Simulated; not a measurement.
# Resistivity from frozen vibrations: Rh(111) with 4 thermally displaced layers, 2x2, part 2 of 2

Aim: the resistivity of Rh at 273 K from frozen thermal displacements between perfect leads. The measured value for the pure metal at this temperature is 4.3 µΩ cm (CRC Handbook of Chemistry and Physics, 84th ed., 2003, Electrical Resistivity of Pure Metals).

unnamed code; plane-wave DFT, PBE, PAW files; ballistic transport by layer matching (Landauer), zero bias; PAW set soft_1.

So far, open channels per spin nearest the Fermi level: step 2 (with 4 displaced layers) 7.2.

**3. With 8 displaced layers**

System of this step: Rh(111) with 8 thermally displaced layers, 2x2. The cell holds 56 atoms: 56 Rh. Cell: a = 5.378 Å, b = 5.378 Å, c = 30.779 Å, α = 87.5°, β = 92.5°, γ = 120.0°. It derives from Rh. Regions: lead, 24 atoms (24 Rh); scattering region, 32 atoms (32 Rh). The structure is stacked along c, and the current runs across the ab planes.

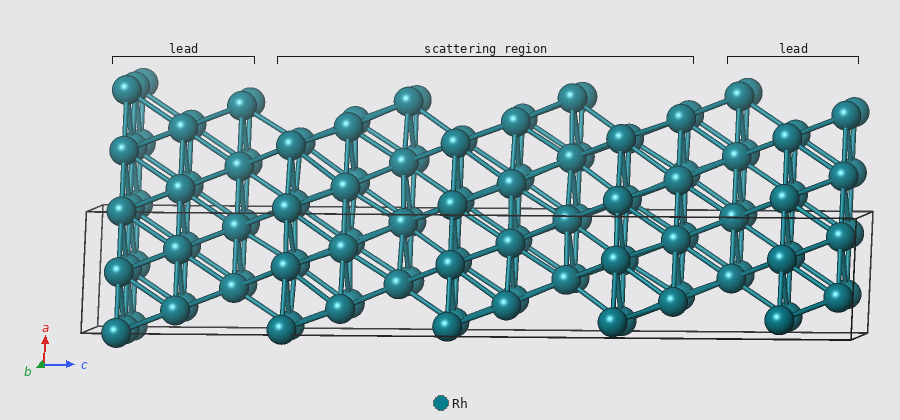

The cell of this step (rhodium blue). 2×1×1 cells are drawn. Some periodic images of atoms are drawn too.

The input, input.yaml:

```yaml
crystal:
  lattice:
    - [5.3783955991, 0.0, 0.0]
    - [-2.6891977995, 4.6578272204, 0.0]
    - [-1.3445988998, 0.7763045367, 30.7400913226]
  atoms:
    - { symbol: Rh, position: [0.005952381, 0.994047619, 0.0357142857] }
    - { symbol: Rh, position: [0.005952381, 0.494047619, 0.0357142857] }
    - { symbol: Rh, position: [0.505952381, 0.994047619, 0.0357142857] }
    - { symbol: Rh, position: [0.505952381, 0.494047619, 0.0357142857] }
    - { symbol: Rh, position: [0.1845238095, 0.3154761905, 0.1071428571] }
    - { symbol: Rh, position: [0.1845238095, 0.8154761905, 0.1071428571] }
    - { symbol: Rh, position: [0.6845238095, 0.3154761905, 0.1071428571] }
    - { symbol: Rh, position: [0.6845238095, 0.8154761905, 0.1071428571] }
    - { symbol: Rh, position: [0.3630952381, 0.1369047619, 0.1785714286] }
    - { symbol: Rh, position: [0.3630952381, 0.6369047619, 0.1785714286] }
    - { symbol: Rh, position: [0.8630952381, 0.1369047619, 0.1785714286] }
    - { symbol: Rh, position: [0.8630952381, 0.6369047619, 0.1785714286] }
    - { symbol: Rh, position: [0.0413469838, 0.9634654591, 0.2494731584] }
    - { symbol: Rh, position: [0.049498459, 0.4674191586, 0.2492458465] }
    - { symbol: Rh, position: [0.5590879796, 0.972919174, 0.2514955822] }
    - { symbol: Rh, position: [0.5564363671, 0.4678452338, 0.2531248423] }
    - { symbol: Rh, position: [0.2218592962, 0.2796416484, 0.3222644918] }
    - { symbol: Rh, position: [0.2057361529, 0.7657583045, 0.3202060884] }
    - { symbol: Rh, position: [0.7249981475, 0.2844439622, 0.3192991434] }
    - { symbol: Rh, position: [0.7038283481, 0.776913504, 0.3211679208] }
    - { symbol: Rh, position: [0.4017742021, 0.1070477531, 0.3945603349] }
    - { symbol: Rh, position: [0.4031878389, 0.6070478723, 0.3913391685] }
    - { symbol: Rh, position: [0.8907250803, 0.1031978754, 0.393778381] }
    - { symbol: Rh, position: [0.9074548008, 0.6064313078, 0.3939440254] }
    - { symbol: Rh, position: [0.0756127687, 0.9067609073, 0.4632681439] }
    - { symbol: Rh, position: [0.0833662921, 0.428426274, 0.4621899199] }
    - { symbol: Rh, position: [0.5846129349, 0.9186586188, 0.4639635683] }
    - { symbol: Rh, position: [0.5826475907, 0.4298072287, 0.4622993816] }
    - { symbol: Rh, position: [0.2639697018, 0.2449327051, 0.5346459207] }
    - { symbol: Rh, position: [0.2436248845, 0.7242027394, 0.5348166718] }
    - { symbol: Rh, position: [0.7540747142, 0.2376375059, 0.5352596524] }
    - { symbol: Rh, position: [0.7552468096, 0.7442544018, 0.5371289113] }
    - { symbol: Rh, position: [0.4332620196, 0.0629737611, 0.6078894316] }
    - { symbol: Rh, position: [0.4495251812, 0.5622225062, 0.6078537028] }
    - { symbol: Rh, position: [0.9283348743, 0.0776314836, 0.6080567776] }
    - { symbol: Rh, position: [0.9445709398, 0.5651768439, 0.6056974911] }
    - { symbol: Rh, position: [0.1233608211, 0.8939978354, 0.677369693] }
    - { symbol: Rh, position: [0.1034415481, 0.3910526927, 0.6783338754] }
    - { symbol: Rh, position: [0.6308567972, 0.8814081757, 0.6778388293] }
    - { symbol: Rh, position: [0.6043970306, 0.3718793945, 0.6773391338] }
    - { symbol: Rh, position: [0.303951532, 0.2072721269, 0.7491567596] }
    - { symbol: Rh, position: [0.2843979623, 0.7134911075, 0.7509124155] }
    - { symbol: Rh, position: [0.7919887548, 0.2047026186, 0.7504234826] }
    - { symbol: Rh, position: [0.7917191708, 0.7019613275, 0.750862567] }
    - { symbol: Rh, position: [0.4702380952, 0.0297619048, 0.8214285714] }
    - { symbol: Rh, position: [0.4702380952, 0.5297619048, 0.8214285714] }
    - { symbol: Rh, position: [0.9702380952, 0.0297619048, 0.8214285714] }
    - { symbol: Rh, position: [0.9702380952, 0.5297619048, 0.8214285714] }
    - { symbol: Rh, position: [0.1488095238, 0.8511904762, 0.8928571429] }
    - { symbol: Rh, position: [0.1488095238, 0.3511904762, 0.8928571429] }
    - { symbol: Rh, position: [0.6488095238, 0.8511904762, 0.8928571429] }
    - { symbol: Rh, position: [0.6488095238, 0.3511904762, 0.8928571429] }
    - { symbol: Rh, position: [0.3273809524, 0.1726190476, 0.9642857143] }
    - { symbol: Rh, position: [0.3273809524, 0.6726190476, 0.9642857143] }
    - { symbol: Rh, position: [0.8273809524, 0.1726190476, 0.9642857143] }
    - { symbol: Rh, position: [0.8273809524, 0.6726190476, 0.9642857143] }
kpoints:
  mp_grid: { grid: [5, 5, 1] }
hamiltonian:
  xc: pbe
  pseudopotentials: { kind: paw, paw: { folder: soft_1 } }
scf:
  occupations: { method: fermi_dirac, width: 0.1 }
output:
  transmission:
    leads: [[0, 4]]
    kmesh: [10, 10]
    e_range: [-0.05, 0.05]
    de: 0.05
  write_potential: true
  write_density: true
  volumetric_format: npy
```

Command:

```
> dft run input.yaml --threads 4 --pin off --max-ram 15360MiB --backend cpu --events-out ev --progress --plain --runs-dir out
```

Numbers of over 12 decimals in the logs are rounded to 6 here.

The log of the run:

```text
[...]
Crystal: 56 atoms, lattice volume = 770.090 Å³
Basis set: ecut = 420 eV, 14937 PW (Γ)
Bands: 572, of which v1, the nominal top of the filled ones, is band 476 counted from 1 (475 counted from 0)
Symmetry: 1 space group operations
[...]
k-points: 13 of 25 (time reversal used)
[...]
SCF iter   1: F=—  HF=-358590.659807 eV  |F-HF|=—  |Δ(HF+E_count)|=         —  Δρ=1.10e-1  dr2=8.64e1  ethr=3.10e-3  ⟨swp⟩=4.5  Hψ=21056  notcnv=0  defer=89
[...]
SCF iter   9: F=-358564.713786 eV  HF=-358564.713786 eV  |F-HF|=4.36e-8  |Δ(HF+E_count)|=   2.97e-9  Δρ=1.53e-6  dr2=4.90e-8  ethr=1.05e-11  ⟨swp⟩=7.8  Hψ=18541  notcnv=0
SCF 1 converged in 9 iterations: F = -358564.713786 eV  dr2 = 4.90e-8
[...]
transmission: 293 of 2912 steps passed
transmission: 585 of 2912 steps passed
[...]
transmission: 2912 of 2912 steps passed
SCF converged after 9 iterations
Free energy (F): -358564.713786 eV
[...]
Internal energy: -358562.197463 eV  (E = F + TS)
E sigma→0 (E₀):  -358563.455624 eV
Entropy (-TS):   -2.516324 eV (-44.934 meV/atom)
Fermi energy:    22.417731 eV
[...]
--- Band table (eV; the first three rows and the last of 13) ---
  k-point 0: bands = [... 472 lower, 22.9672, 22.9761, 22.9802, 22.9826, 22.9877, 22.9905, 22.9918, 22.9952, ... 92 higher]
  k-point 1: bands = [... 472 lower, 22.6142, 22.6448, 22.6464, 22.6530, 22.6649, 22.6755, 22.7011, 22.7250, ... 92 higher]
  k-point 2: bands = [... 472 lower, 21.8820, 21.8984, 21.9473, 21.9985, 22.0346, 22.0746, 22.1261, 22.1544, ... 92 higher]
  k-point 12: bands = [... 472 lower, 22.3655, 22.3843, 22.4076, 22.4217, 22.4323, 22.4449, 22.4761, 22.4874, ... 92 higher]
--- Transmission ---
  basis      : 211 plane waves across, 56 finite elements along
  points     : 52, standing for a mesh of 10 x 10
[...]
channels       : 7.200000e0 a spin
[...]
junction   : crystal 0 to crystal 0, 0.70 to 29.24 Å
    transmission   : 6.124827e0 a spin
[...]
```

The job ended after 7 min (4 threads of Intel Xeon Platinum 8488C (Sapphire Rapids), shared host; peak memory 8.6 GiB; 26 min of CPU time).

This step gave:

```yaml
free_energy: -358564.7138 eV
energy_at_zero_smearing: -358563.4556 eV
fermi_energy: 22.42 eV
transmission_per_spin_nearest_the_fermi_level: 6.125
step_of_the_lead_s_potential: 3.3 meV
```

Per spin. Table of transmission, zone mean by energy, zero at the Fermi level:

```tsv
energy (eV)	transmission, zone mean
-0.0500	5.92
0.0000	6.12
0.0500	6.16
```

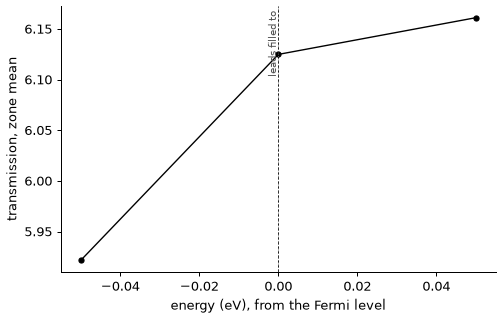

Transmission, zone mean, plotted against energy.

Over the solved energies the transmission per spin lies between 5.92 and 6.16, out of 7 channels of the lead on average (up to 7.2).

**4. With 12 displaced layers**

System of this step: Rh(111) with 12 thermally displaced layers, 2x2. The cell holds 72 atoms: 72 Rh. Cell: a = 5.378 Å, b = 5.378 Å, c = 39.523 Å, α = 90.0°, β = 90.0°, γ = 120.0°. It derives from Rh. Regions: lead, 24 atoms (24 Rh); scattering region, 48 atoms (48 Rh). The structure is stacked along c, and the current runs across the ab planes.

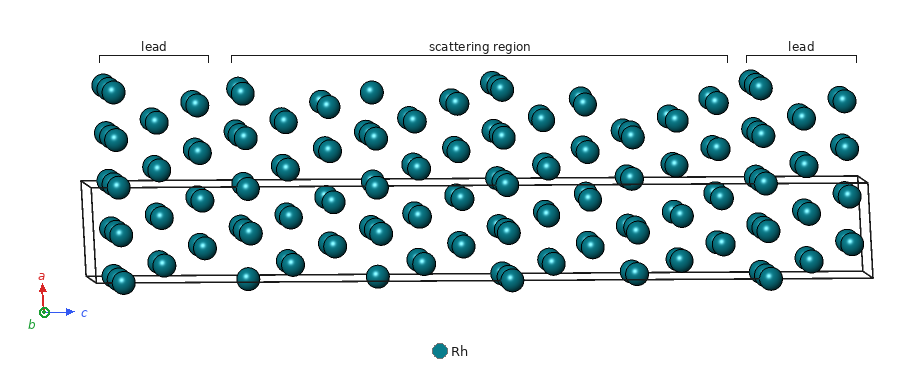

The cell of this step (rhodium blue). 2×1×1 cells are drawn. Some periodic images of atoms are drawn too.

The input, input.yaml:

```yaml
crystal:
  lattice:
    - [5.3783955991, 0.0, 0.0]
    - [-2.6891977995, 4.6578272204, 0.0]
    - [0.0, 0.0, 39.5229745576]
  atoms:
    - { symbol: Rh, position: [0.0, 0.0, 0.0277777778] }
    - { symbol: Rh, position: [0.0, 0.5, 0.0277777778] }
    - { symbol: Rh, position: [0.5, 0.0, 0.0277777778] }
    - { symbol: Rh, position: [0.5, 0.5, 0.0277777778] }
    - { symbol: Rh, position: [0.1666666667, 0.3333333333, 0.0833333333] }
    - { symbol: Rh, position: [0.1666666667, 0.8333333333, 0.0833333333] }
    - { symbol: Rh, position: [0.6666666667, 0.3333333333, 0.0833333333] }
    - { symbol: Rh, position: [0.6666666667, 0.8333333333, 0.0833333333] }
    - { symbol: Rh, position: [0.3333333333, 0.1666666667, 0.1388888889] }
    - { symbol: Rh, position: [0.3333333333, 0.6666666667, 0.1388888889] }
    - { symbol: Rh, position: [0.8333333333, 0.1666666667, 0.1388888889] }
    - { symbol: Rh, position: [0.8333333333, 0.6666666667, 0.1388888889] }
    - { symbol: Rh, position: [0.9773470729, 0.9882089172, 0.1941168163] }
    - { symbol: Rh, position: [0.9938155158, 0.4893500433, 0.1947988125] }
    - { symbol: Rh, position: [0.5104252143, 0.0041258769, 0.1946864909] }
    - { symbol: Rh, position: [0.5084109163, 0.5036995925, 0.1932129345] }
    - { symbol: Rh, position: [0.1709680738, 0.3451454735, 0.2487737707] }
    - { symbol: Rh, position: [0.1653804558, 0.8297739074, 0.2490319286] }
    - { symbol: Rh, position: [0.6591155983, 0.3342574026, 0.2503399526] }
    - { symbol: Rh, position: [0.6625009581, 0.8201059581, 0.2496887322] }
    - { symbol: Rh, position: [0.3404024052, 0.1753273847, 0.3062805312] }
    - { symbol: Rh, position: [0.3449391536, 0.676702487, 0.3064437579] }
    - { symbol: Rh, position: [0.8271409295, 0.1671975822, 0.3047867796] }
    - { symbol: Rh, position: [0.8067800323, 0.6512910967, 0.3078074465] }
    - { symbol: Rh, position: [0.9808944543, 0.9794908446, 0.3604806326] }
    - { symbol: Rh, position: [0.0118377953, 0.4995887591, 0.3615510321] }
    - { symbol: Rh, position: [0.497477948, 0.9992386806, 0.3624765798] }
    - { symbol: Rh, position: [0.5059111883, 0.4992110326, 0.3620722932] }
    - { symbol: Rh, position: [0.1741759694, 0.3313285597, 0.4169577135] }
    - { symbol: Rh, position: [0.1656232374, 0.8272202388, 0.4179073349] }
    - { symbol: Rh, position: [0.6625100897, 0.327666872, 0.4148601292] }
    - { symbol: Rh, position: [0.6636191713, 0.8472868135, 0.4154376582] }
    - { symbol: Rh, position: [0.3350569767, 0.1633082775, 0.4727734426] }
    - { symbol: Rh, position: [0.3345541503, 0.6595657698, 0.4719075867] }
    - { symbol: Rh, position: [0.8346443112, 0.1677144674, 0.4721914881] }
    - { symbol: Rh, position: [0.8337303912, 0.6724240503, 0.4736420816] }
    - { symbol: Rh, position: [0.0008966283, 0.9932297342, 0.5282046175] }
    - { symbol: Rh, position: [0.0025953776, 0.504222648, 0.5297665511] }
    - { symbol: Rh, position: [0.4982525031, 0.9998947883, 0.5268219775] }
    - { symbol: Rh, position: [0.495107923, 0.4947938205, 0.5295024245] }
    - { symbol: Rh, position: [0.1664589377, 0.3281018378, 0.5854133351] }
    - { symbol: Rh, position: [0.1600845325, 0.8412115368, 0.5844288625] }
    - { symbol: Rh, position: [0.670018925, 0.3309445003, 0.5831938433] }
    - { symbol: Rh, position: [0.6675411192, 0.8405237774, 0.5808227137] }
    - { symbol: Rh, position: [0.3299783232, 0.1680565433, 0.6382623824] }
    - { symbol: Rh, position: [0.317824166, 0.6644454431, 0.6380748057] }
    - { symbol: Rh, position: [0.8460640992, 0.1794491143, 0.638963682] }
    - { symbol: Rh, position: [0.8171143, 0.6648720485, 0.6378926631] }
    - { symbol: Rh, position: [0.0131388976, 0.0154722419, 0.6947866363] }
    - { symbol: Rh, position: [0.0230498316, 0.5138540694, 0.6951953156] }
    - { symbol: Rh, position: [0.4941406821, 0.0019107572, 0.6930007751] }
    - { symbol: Rh, position: [0.5102094195, 0.5021837554, 0.6960602491] }
    - { symbol: Rh, position: [0.1617435372, 0.3168290914, 0.750849128] }
    - { symbol: Rh, position: [0.1834531923, 0.8498827328, 0.7491097677] }
    - { symbol: Rh, position: [0.6614912724, 0.335271721, 0.7490205924] }
    - { symbol: Rh, position: [0.6525523179, 0.8246196691, 0.7529426478] }
    - { symbol: Rh, position: [0.3253018777, 0.1585161982, 0.8051978734] }
    - { symbol: Rh, position: [0.3406158799, 0.679448254, 0.8066875588] }
    - { symbol: Rh, position: [0.8410739574, 0.168012832, 0.805834843] }
    - { symbol: Rh, position: [0.8226631463, 0.6538215891, 0.8078618119] }
    - { symbol: Rh, position: [0.0, 0.0, 0.8611111111] }
    - { symbol: Rh, position: [0.0, 0.5, 0.8611111111] }
    - { symbol: Rh, position: [0.5, 0.0, 0.8611111111] }
    - { symbol: Rh, position: [0.5, 0.5, 0.8611111111] }
    - { symbol: Rh, position: [0.1666666667, 0.3333333333, 0.9166666667] }
    - { symbol: Rh, position: [0.1666666667, 0.8333333333, 0.9166666667] }
    - { symbol: Rh, position: [0.6666666667, 0.3333333333, 0.9166666667] }
    - { symbol: Rh, position: [0.6666666667, 0.8333333333, 0.9166666667] }
    - { symbol: Rh, position: [0.3333333333, 0.1666666667, 0.9722222222] }
    - { symbol: Rh, position: [0.3333333333, 0.6666666667, 0.9722222222] }
    - { symbol: Rh, position: [0.8333333333, 0.1666666667, 0.9722222222] }
    - { symbol: Rh, position: [0.8333333333, 0.6666666667, 0.9722222222] }
kpoints:
  mp_grid: { grid: [5, 5, 1] }
hamiltonian:
  xc: pbe
  pseudopotentials: { kind: paw, paw: { folder: soft_1 } }
scf:
  occupations: { method: fermi_dirac, width: 0.1 }
output:
  transmission:
    leads: [[0, 4]]
    kmesh: [10, 10]
    e_range: [-0.05, 0.05]
    de: 0.05
  write_potential: true
  write_density: true
  volumetric_format: npy
```

The log of the run:

```text
[...]
Crystal: 72 atoms, lattice volume = 990.115 Å³
Basis set: ecut = 420 eV, 19231 PW (Γ)
Bands: 735, of which v1, the nominal top of the filled ones, is band 612 counted from 1 (611 counted from 0)
Symmetry: 1 space group operations
[...]
k-points: 13 of 25 (time reversal used)
[...]
SCF iter   1: F=—  HF=-461044.595748 eV  |F-HF|=—  |Δ(HF+E_count)|=         —  Δρ=1.10e-1  dr2=1.11e2  ethr=3.10e-3  ⟨swp⟩=4.5  Hψ=26928  notcnv=0  defer=120
[...]
SCF iter   9: F=-461011.359343 eV  HF=-461011.359343 eV  |F-HF|=7.07e-8  |Δ(HF+E_count)|=   1.92e-8  Δρ=1.83e-6  dr2=8.22e-8  ethr=8.17e-12  ⟨swp⟩=7.7  Hψ=23953  notcnv=0
SCF 1 converged in 9 iterations: F = -461011.359343 eV  dr2 = 8.22e-8
[...]
transmission: 371 of 3692 steps passed
transmission: 741 of 3692 steps passed
[...]
transmission: 3692 of 3692 steps passed
SCF converged after 9 iterations
Free energy (F): -461011.359343 eV
[...]
Internal energy: -461008.185031 eV  (E = F + TS)
E sigma→0 (E₀):  -461009.772187 eV
Entropy (-TS):   -3.174311 eV (-44.088 meV/atom)
Fermi energy:    22.421970 eV
[...]
--- Band table (eV; the first three rows and the last of 13) ---
  k-point 0: bands = [... 608 lower, 22.9710, 22.9741, 22.9763, 22.9771, 22.9798, 22.9842, 22.9853, 22.9883, ... 119 higher]
  k-point 1: bands = [... 608 lower, 22.6306, 22.6370, 22.6540, 22.6601, 22.6682, 22.6731, 22.6833, 22.6904, ... 119 higher]
  k-point 2: bands = [... 608 lower, 21.9191, 21.9429, 21.9523, 21.9766, 22.0305, 22.0429, 22.0660, 22.0810, ... 119 higher]
  k-point 12: bands = [... 608 lower, 22.3934, 22.4102, 22.4214, 22.4301, 22.4329, 22.4437, 22.4575, 22.4751, ... 119 higher]
--- Transmission ---
  basis      : 211 plane waves across, 71 finite elements along
  points     : 52, standing for a mesh of 10 x 10
[...]
channels       : 7.200000e0 a spin
[...]
junction   : crystal 0 to crystal 0, 0.70 to 38.03 Å
    transmission   : 5.450315e0 a spin
[...]
```

Elapsed: 11 min, on 4 threads; peak memory 7.4 GiB.

Numbers from this step:

* free energy: -461011.3593 eV
* energy at zero smearing: -461009.7722 eV
* transmission per spin nearest the Fermi level: 5.450
* step of the lead's potential: 6.3 meV

Per spin. Transmission, zone mean against energy, zero at the Fermi level:

```tsv
energy (eV)	transmission, zone mean
-0.0500	5.34
0.0000	5.45
0.0500	5.44
```

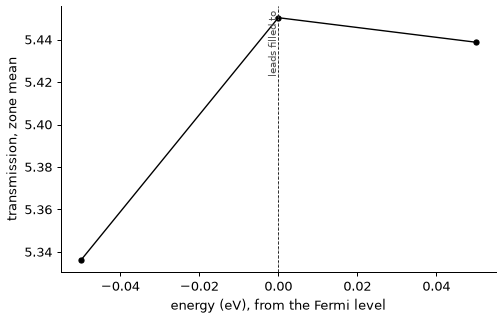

Transmission, zone mean, plotted against energy.

Over the solved energies the transmission per spin lies between 5.34 and 5.45, out of 7 channels of the lead on average (up to 7.2).

**5. The fit**

This step: plane-wave DFT, PBE, PAW files; ballistic transport by layer matching (Landauer), zero bias; resistivity from the slope of the area resistance; PAW set soft_1.

This step gave:

- resistivity: 5.583 µΩ cm
- intercept: -0.01653 fΩ m²
- scatter about the fit: 0.007566 fΩ m²

Resistance, by row:

```tsv
run	length (Å)	T	channels N	RA (fΩ m²)
n4	8.783	6.47	7	0.03786
n8	17.57	6.069	7	0.07084
n12	26.35	5.408	7	0.1359
```

The area resistance by length of the displaced region:

```tsv
length of the displaced region (Å)	area resistance (fΩ m²)
8.78	0.0379
17.57	0.0708
26.35	0.136
```

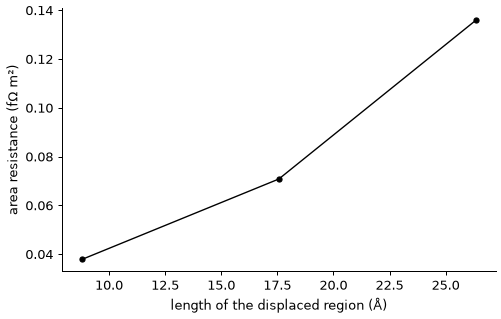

Area resistance, plotted against length of the displaced region.

The area resistance goes from 0.038 to 0.14 fΩ m² between 8.8 and 26.3 Å, a slope of 5.6 µΩ cm.

By hand from the end points: (0.1359 − 0.03786) fΩ m² / (26.35 − 8.78) Å = 5.6 µΩ cm, since 1 fΩ m² per Å is 1000 µΩ cm.

**6. What came out**

```json
{
  "resistivity from the slope": "5.58 µΩ cm",
  "area resistance over 8.78 Å": "0.0379 fΩ m²",
  "area resistance over 17.6 Å": "0.0708 fΩ m²",
  "area resistance over 26.3 Å": "0.136 fΩ m²"
}
```

What this shows: The slope gives 5.6 µΩ cm. The points scatter by 0.0076 fΩ m² about the line, with one random draw a length in a 2x2 cell, so the slope is a rough value. The mean square of the displacements drawn is 0.78, 0.91 and 1.0 of the nominal one at the three lengths; with each resistance scaled back by that, the slope is 4.8 µΩ cm, the value used below. Read with a model of isotropic scattering on a spherical Fermi surface and the lead's 2.2×10¹⁵ S/m², this slope means a mean free path near 81 Å; over these lengths the model's slope is 1.11 times its bulk resistivity, which would be 4.3 µΩ cm. Uncorrelated displacements put too much weight on short waves, which scatter strongly; with the sideways repeat of a small cell, one draw and three short lengths, the method is good to a factor of two or three. The measured value is 4.3 µΩ cm (CRC Handbook of Chemistry and Physics, 84th ed., 2003, Electrical Resistivity of Pure Metals); the scaled slope is 1.1 times that and the corrected value 1.00: fair for so small a cell.

[Logs are printed without paths, hosts, clocks, repeated set-up lines and the standing remarks that a program may print on its own settings, such as how far it seeks lower states.]

[Hosts, paths, dates, database ids (printed as entryN), source tags and the programs' standing remarks are cut or masked in the printed files.]
